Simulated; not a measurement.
Input

```
crystal:
  periodic: [false, false, false]
  atoms:
    - {symbol: Hf, position_ang: [-0.931598, -0.923957, -1.607545]}
    - {symbol: C, position_ang: [0.090875, -0.114974, 0.608094]}
    - {symbol: N, position_ang: [0.773458, 1.074576, 0.672309]}
    - {symbol: C, position_ang: [2.162534, 1.115162, 0.248544]}
    - {symbol: C, position_ang: [0.026030, 2.313395, 0.798254]}
    - {symbol: C, position_ang: [0.639931, -1.401413, 0.261177]}
    - {symbol: C, position_ang: [-0.410613, -2.374939, 0.332522]}
    - {symbol: C, position_ang: [-1.617737, -1.700450, 0.643536]}
    - {symbol: C, position_ang: [-1.329109, -0.301188, 0.767922]}
    - {symbol: H, position_ang: [2.597808, 2.093697, 0.525337]}
    - {symbol: H, position_ang: [2.283862, 0.968901, -0.850192]}
    - {symbol: H, position_ang: [2.749560, 0.327723, 0.766182]}
    - {symbol: H, position_ang: [0.726517, 3.139354, 1.024662]}
    - {symbol: H, position_ang: [-0.543539, 2.571938, -0.124987]}
    - {symbol: H, position_ang: [-0.696416, 2.246758, 1.638395]}
    - {symbol: H, position_ang: [1.688985, -1.613751, 0.031784]}
    - {symbol: H, position_ang: [-0.299312, -3.449294, 0.140885]}
    - {symbol: H, position_ang: [-2.610545, -2.157933, 0.735579]}
    - {symbol: H, position_ang: [-2.060584, 0.480398, 0.996430]}
    - {symbol: Cl, position_ang: [1.062363, -0.693833, -2.896580]}
    - {symbol: Cl, position_ang: [-2.134791, 1.079199, -2.086398]}
    - {symbol: Cl, position_ang: [-2.167689, -2.679369, -2.625920]}
basis:
  gaussian: {orbitals: def2-TZVP, fitting: {mean_field: def2-universal-jkfit}, initial_orbitals: start.molden}
hamiltonian: {xc: pbe0, dispersion: d4}
scf: {omitted_lower_state_checks: [starts]}
output: {forces: true, orbitals: {seedname: orbitals}}
```

Launched as:

```sh
dft run in.yaml --threads 2 --pin off --events-out ev --progress --plain --max-ram 32768MiB --backend cuda --devices 0, --max-vram 18GiB
```

Geometry: PBE-D4/def2-SVP; core potentials replace the inner electrons of Hf; not at a stationary point (largest force 0.6 eV/Å).

These are results of RKS PBE0-D4/def2-TZVP, not measurements.

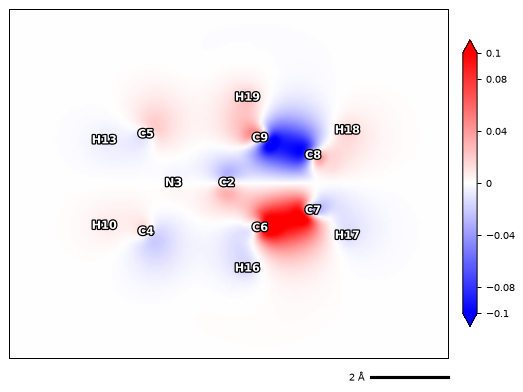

C₇H₁₀Cl₃HfN. The HOMO−1 on the plane of atoms C8, C9 and H19 (values in Å⁻³ᐟ²; the overall sign is arbitrary).

### Where does this orbital lie, and at what energy?

Its weight (Hirshfeld) is mainly on C6 (about 20 %), C9 (about 20 %), Cl20 (about 15 %), Cl21 (about 15 %), Hf1 (about 10 %), C7 (about 10 %) and C8 (about 10 %). Its energy is −7.73 eV.

Cost: the PBE0-D4/def2-TZVP single point behind this (22 atoms in its input) took 10 s (wall time) on one NVIDIA H100 GPU, with 2 threads of AMD EPYC 7R13. The host and GPU were shared, and the program was a development build.
